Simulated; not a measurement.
Single-point calculation of Ti

System: Ti (6 atoms in the cell).
Method: DFT PBE, scalar-relativistic, plane waves, PAW, no spin polarisation.

The structure was made by a generator, so it may or may not be a known phase.

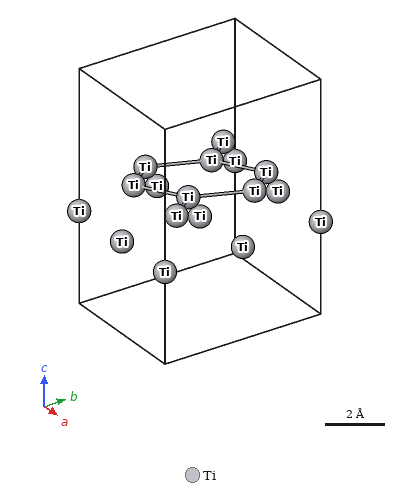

**Figure 1.** The structure as given in the input (ball-and-stick view of the 1 × 2 repeat of the cell, with the vacuum cut short, seen slightly off an axis). An atom can appear more than once, as a periodic image.

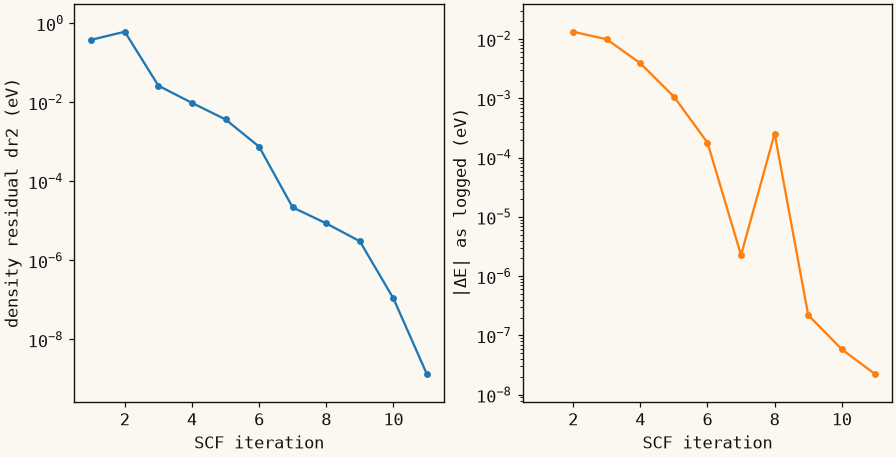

**Figure 2.** Convergence of the self-consistent field: density residual dr2 and size of the energy change against the SCF iteration. The residual falls almost steadily, with no more than small rises.

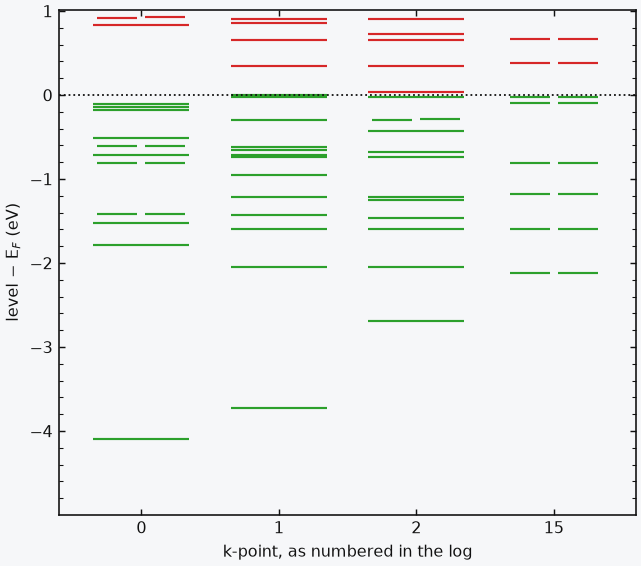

**Figure 3.** Kohn–Sham levels near the Fermi level (dotted) at the few k-points that the log prints; levels within 0.02 eV of each other stand side by side. The system is metallic on the full mesh.

The input and output of the run follow.

Input file:
```yaml
crystal:
  lattice:
    - [8.3987945254, 1.0e-10, 0.0]
    - [-2.0996986314, 3.6367847101, 0.0]
    - [0.0, 0.0, 26.4964617815]
  atoms:
    - { symbol: Ti, position: [0.1666666667, 0.6666666667, 0.3029269981] }
    - { symbol: Ti, position: [0.6666666667, 0.6666666667, 0.3029269981] }
    - { symbol: Ti, position: [0.3333333333, 0.3333333333, 0.3029269981] }
    - { symbol: Ti, position: [0.8333333333, 0.3333333333, 0.3029269981] }
    - { symbol: Ti, position: [0.0, 0.0, 0.2522227383] }
    - { symbol: Ti, position: [0.5, 0.0, 0.2522227383] }
  periodic: [true, true, false]
basis:
  ecutwfc: 420
kpoints:
  mp_grid: { grid: [6, 6, 1] }
hamiltonian:
  xc: pbe
scf:
  occupations: { method: gaussian, width: 0.2 }
  lower_state_search: "off"
output:
  forces: true
  stress: true
  eigenvalues: true
```

Command:
```bash
dft run input.yaml --threads 1 --pin off --max-ram 2560MiB --backend cpu --events-out ev --progress --plain --runs-dir out
```

The program's output:
```
Engine: dft, x86_64-unknown-linux-gnu
Pseudopotentials: kind: paw
Pseudopotential: Ti, paw, valence charge 12, recommended cutoff 420 eV (normal), Ti.paw
Functional definition: PBE
  parameter kappa = 0.804
  parameter beta = 0.06672455060314922
  exchange = pbe_x(kappa = kappa, mu = beta*pi^2/3)
  correlation = pbe_c(beta = beta)
Crystal: 6 atoms, lattice volume = 809.324 Å³
Basis set: ecut = 420 eV, 15683 PW (Γ), exchange–correlation on 120×60×360 points (8 copies of the dense FFT grid, shifted against one another)
Bands: 44, of which v1, the nominal top of the filled ones, is band 36 counted from 1 (35 counted from 0)
Symmetry: 8 space group operations
Space group: P6mm (ITA 183), of the structure as read, at distance tolerance 9.3e-5 Å
k-points: 16 of 36
Non-local potential: Ti, projectors of the file, l = 0: 3, l = 1: 2, l = 2: 3, l = 3: 1
PAW form: soft (Blöchl's): semilocal exchange-correlation on the pseudo side does not see the compensation charge
PAW one-centre angular grid: Ti, 590 points (default); XC on 64 Gauss nodes
Initial density: superposition of atomic densities (neutral atoms: chi_scale 0, normalization atom), corrected by the library's trained network
Initial wavefunctions: pseudopotential atomic-orbital guess
Functional: x = pbe(κ = 0.804, μ = 0.2195149727645171), c = pbe(β = 0.06672455060314922)
SCF iter   1: F=—  HF=-14988.292010 eV  |F-HF|=—  |Δ(HF+E_count)|=         —  Δρ=4.89e-3  dr2=3.81e-1  ethr=1.77e-3  ⟨swp⟩=10.4  Hψ=3881  notcnv=0
preconditioner: auto → LDOS  [metal: Δε(μ)=0.050 eV  Ē_g=1.936 eV  σ=0.200 eV  W_gap=0.14  n_scr=88 (ndim 8)  ℏωp=6.4 eV  f_vac=0.772  D(μ)=11.74/eV (n_scr^D=44)  β→1.0]
SCF iter   2: F=—  HF=-14988.278670 eV  |F-HF|=—  |Δ(HF+E_count)|=   1.33e-2  Δρ=6.20e-3  dr2=6.09e-1  ethr=5.28e-4  ⟨swp⟩=3.9  Hψ=1699  notcnv=0
SCF iter   3: F=—  HF=-14988.268752 eV  |F-HF|=—  |Δ(HF+E_count)|=   9.92e-3  Δρ=1.30e-3  dr2=2.63e-2  ethr=5.28e-4  ⟨swp⟩=2.6  Hψ=1056  notcnv=0
SCF iter   4: F=—  HF=-14988.272660 eV  |F-HF|=—  |Δ(HF+E_count)|=   3.91e-3  Δρ=5.56e-4  dr2=9.67e-3  ethr=3.65e-5  ⟨swp⟩=3.1  Hψ=1118  notcnv=0
SCF iter   5: F=—  HF=-14988.273731 eV  |F-HF|=—  |Δ(HF+E_count)|=   1.07e-3  Δρ=3.46e-4  dr2=3.68e-3  ethr=1.34e-5  ⟨swp⟩=1.9  Hψ=902  notcnv=0
SCF iter   6: F=—  HF=-14988.273910 eV  |F-HF|=—  |Δ(HF+E_count)|=   1.79e-4  Δρ=1.68e-4  dr2=7.54e-4  ethr=5.11e-6  ⟨swp⟩=1.9  Hψ=991  notcnv=0
SCF iter   7: F=—  HF=-14988.273912 eV  |F-HF|=—  |Δ(HF+E_count)|=   2.27e-6  Δρ=2.98e-5  dr2=2.19e-5  ethr=1.05e-6  ⟨swp⟩=2.1  Hψ=889  notcnv=0
SCF iter   8: F=—  HF=-14988.273657 eV  |F-HF|=—  |Δ(HF+E_count)|=   2.55e-4  Δρ=2.23e-5  dr2=8.63e-6  ethr=3.05e-8  ⟨swp⟩=3.3  Hψ=1293  notcnv=0
SCF iter   9: F=—  HF=-14988.273658 eV  |F-HF|=—  |Δ(HF+E_count)|=   2.21e-7  Δρ=1.18e-5  dr2=3.05e-6  ethr=1.20e-8  ⟨swp⟩=1.7  Hψ=774  notcnv=0
SCF iter  10: F=—  HF=-14988.273658 eV  |F-HF|=—  |Δ(HF+E_count)|=   5.85e-8  Δρ=2.62e-6  dr2=1.09e-7  ethr=1.39e-10  ⟨swp⟩=11.9  Hψ=4025  notcnv=0
SCF iter  11: F=-14988.273658 eV  HF=-14988.273658 eV  |F-HF|=6.69e-9  |Δ(HF+E_count)|=   2.21e-8  Δρ=3.38e-7  dr2=1.31e-9  ethr=1.39e-10  ⟨swp⟩=4.9  Hψ=2237  notcnv=0
SCF 1 converged in 11 iterations: F = -14988.273658 eV  dr2 = 1.31e-9
  greatest PAW one-centre occupation: 0.999 electrons in one spin orbital (limit 2), on the Ti atom at site 5 (counted from 0), in its partial waves of l = 0
SCF converged after 11 iterations
Free energy (F): -14988.273658 eV
Harris-Foulkes:  -14988.273658 eV  (|F-HF|=6.69e-9)
Internal energy: -14988.020433 eV  (E = F + TS)
E sigma→0 (E₀):  -14988.147045 eV
Entropy (-TS):   -0.253225 eV (-42.204 meV/atom)
Fermi energy:    -3.492552 eV
--- Per-component energies (eV) ---
  E_band       = -2130.439805
  E_kinetic    = 1643.708040
  E_local      = -93603.249686  (includes V_loc(G=0)·N_el)
  E_nonlocal   = 64.999986
  E_hartree    = 45764.460662
  E_xc         = -579.233942
  E_vxc        = -724.103515  (∫ρ·V_xc dr)
  E_paw        = -6294.856953  (= ΣΔE_a)
  E_vpaw       = -1040.710463  (= ΣTr[D̂ρ^β])
  E_aug_tail   = 0.000767  (compensation charges beyond the density's cutoff)
  E_ewald      = 38016.150694
  E_smearing   = -0.253225  (= −TS)
  E_closure    = -0.000000  (closes the sum)
  Σ components = -14988.273658   (vs F -14988.273658, Δ=0.00e0)
--- Forces (eV/Å), atoms counted from 1 ---
  atom   1  Ti    -0.00812492    -0.00469092    -0.00453308
  atom   2  Ti    -0.00812492    -0.00469092    -0.00453308
  atom   3  Ti     0.00812492     0.00469092    -0.00453308
  atom   4  Ti     0.00812492     0.00469092    -0.00453308
  atom   5  Ti     0.00000000     0.00000000     0.00911669
  atom   6  Ti     0.00000000    -0.00000000     0.00911669
  max |Σ_I F_I| component: 1.01e-4 eV/Å
--- 2D stress c σ (N/m, compression-positive) ---
        0.108750       0.039017       0.000000
        0.039017       0.063698       0.000000
        0.000000       0.000000       0.000000
  P = ½ c Tr σ = 0.0862 N/m
--- Band table (eV; the first three rows and the last of 16) ---
  k-point 0: bands = ["-60.2961", "-60.2851", "-59.8120", "-59.6822", "-59.5365", "-59.3898", "-36.7587", "-36.7533", "-36.7042", "-36.5720", "-36.5224", "-36.5211", "-36.4834", "-36.4830", "-36.3161", "-36.1758", "-36.1490", "-35.9953", "-35.9474", "-35.8399", "-35.6541", "-35.3888", "-35.3882", "-35.3051", "-7.5925", "-5.2747", "-5.0147", "-4.9141", "-4.9091", "-4.3060", "-4.3059", "-4.2034", "-4.0994", "-4.0987", "-4.0079", "-3.6770", "-3.6377", "-3.6008", "-2.6585", "-2.5790", "-2.5659", "-2.3458", "-2.3454", "-2.2511"]
  k-point 1: bands = ["-60.2931", "-60.2852", "-59.7901", "-59.6813", "-59.5372", "-59.4161", "-36.8198", "-36.7117", "-36.6497", "-36.6255", "-36.5926", "-36.5792", "-36.4017", "-36.3979", "-36.3640", "-36.1127", "-36.1006", "-36.0051", "-35.9335", "-35.8589", "-35.7072", "-35.4488", "-35.3675", "-35.2810", "-7.2138", "-5.5457", "-5.0823", "-4.9228", "-4.7051", "-4.4395", "-4.2359", "-4.2121", "-4.1520", "-4.1066", "-3.7925", "-3.5185", "-3.4879", "-3.1485", "-2.8437", "-2.6383", "-2.5913", "-2.3468", "-2.2572", "-2.2164"]
  k-point 2: bands = ["-60.2876", "-60.2852", "-59.7311", "-59.6813", "-59.5372", "-59.4835", "-36.8199", "-36.7403", "-36.7223", "-36.6503", "-36.5893", "-36.5782", "-36.4021", "-36.3365", "-36.2391", "-36.1006", "-36.0393", "-36.0050", "-35.9335", "-35.9050", "-35.7070", "-35.5808", "-35.3259", "-35.2811", "-6.1881", "-5.5456", "-5.0822", "-4.9535", "-4.7443", "-4.7051", "-4.2358", "-4.1681", "-3.9167", "-3.7926", "-3.7738", "-3.5185", "-3.4574", "-3.1485", "-2.8437", "-2.7675", "-2.5912", "-2.3469", "-2.2843", "-2.2121"]
  k-point 15: bands = ["-60.2853", "-60.2853", "-59.6811", "-59.6811", "-59.5374", "-59.5374", "-36.8281", "-36.8281", "-36.6106", "-36.6106", "-36.5944", "-36.5944", "-36.4281", "-36.4281", "-36.0803", "-36.0803", "-36.0076", "-36.0076", "-35.9286", "-35.9286", "-35.7260", "-35.7260", "-35.2740", "-35.2740", "-5.6137", "-5.6137", "-5.0938", "-5.0938", "-4.6772", "-4.6772", "-4.3030", "-4.3030", "-3.5878", "-3.5878", "-3.5215", "-3.5215", "-3.1157", "-3.1157", "-2.8316", "-2.8316", "-2.4569", "-2.4569", "-2.4295", "-2.4295"]
```

Summary:

```csv
quantity,value
outcome,converged
electrons treated,72
free energy,−14988.2737 eV
Fermi energy,−3.493 eV
gap on the k-point mesh,none (metallic)
largest force (length of the vector),0.010 eV/Å
hardware,"1 thread of Intel Xeon @ 2.50GHz (Skylake/Cascade Lake), 189 GiB of memory available, shared host"
wall time,97 s
peak memory,0.92 GiB
```
